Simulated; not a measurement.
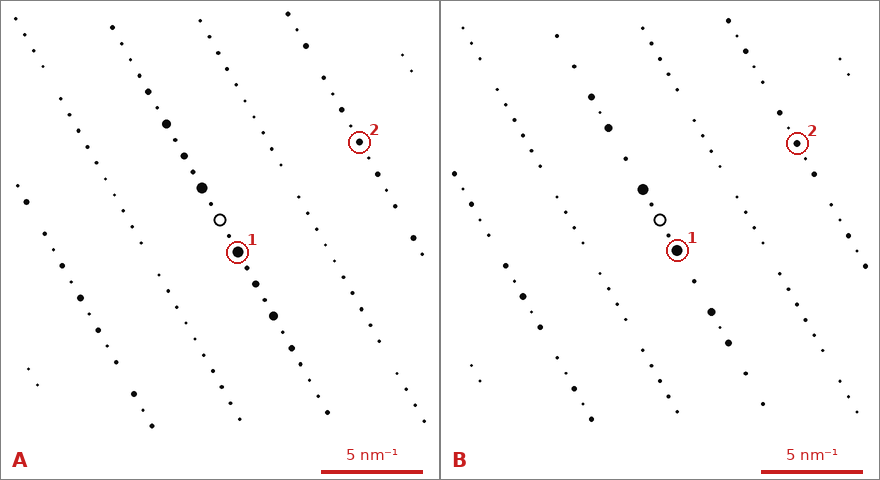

Kinematic electron diffraction patterns (120 kV, B = 0.5 Å², same scale) along [110] of the run's own cell, for the start and the end of one relaxation of B3N with DFT PBE, scalar-relativistic, plane waves, PAW. k mesh 14×14×14. The start is a generated model structure, and the relaxation ends in the nearest stationary point of its symmetry, not necessarily the ground state. Spot 1 is -2 2 0 and spot 2 is 0 0 2 in both.

Start structure:

```yaml
crystal:
  lattice:
    - [1.26897, -10.92679, 0.00000]
    - [1.26897, 10.92679, 0.00000]
    - [0.00000, 0.00000, 2.50729]
  atoms:
    - { symbol: B, position: [0.28162, 0.71838, 0.25000] }
    - { symbol: B, position: [0.71838, 0.28162, 0.75000] }
    - { symbol: B, position: [0.54099, 0.45901, 0.25000] }
    - { symbol: B, position: [0.45901, 0.54099, 0.75000] }
    - { symbol: B, position: [0.04126, 0.95874, 0.75000] }
    - { symbol: B, position: [0.95874, 0.04126, 0.25000] }
    - { symbol: N, position: [0.21057, 0.78943, 0.25000] }
    - { symbol: N, position: [0.78943, 0.21057, 0.75000] }
```

### Which pattern belongs to the start structure, and which to the relaxed one?

A is the start: its cell gives d(1) = 5.463 Å, d(2) = 1.254 Å and an angle of 90.0°. B is the relaxed structure, with d(1) = 5.705 Å (+4.4 %), d(2) = 1.278 Å (+1.9 %) and 90.0°.

### Name reflections whose intensity changes strongly on relaxation.

3 -3 0 fades out of sight; 4 -4 0 goes from 16 to 1.7 % of the strongest spot.

### What did the relaxation do to the structure and the energy?

The volume changed by +7.1 % to 9.31 Å³ an atom; with the mean shift removed, the atoms moved by up to 0.17 Å relative to the cell; the space group stayed Cmcm (No. 63); the free energy fell by 22 meV an atom. Relaxed cell: a = 11.481 Å, b = 11.481 Å, c = 2.555 Å, α = 90.00°, β = 90.00°, γ = 167.22°.

Time and hardware: the PBE cell relaxation behind this (8 atoms in its input) took 18 min (wall time) on one thread of Arm Neoverse V1, with a peak memory of 0.82 GiB. Launch command: `dft run input.yaml --threads 1 --pin off --max-ram 2560MiB --backend cpu --events-out ev --progress --plain --runs-dir out`. The host was shared, and the program was a development build.
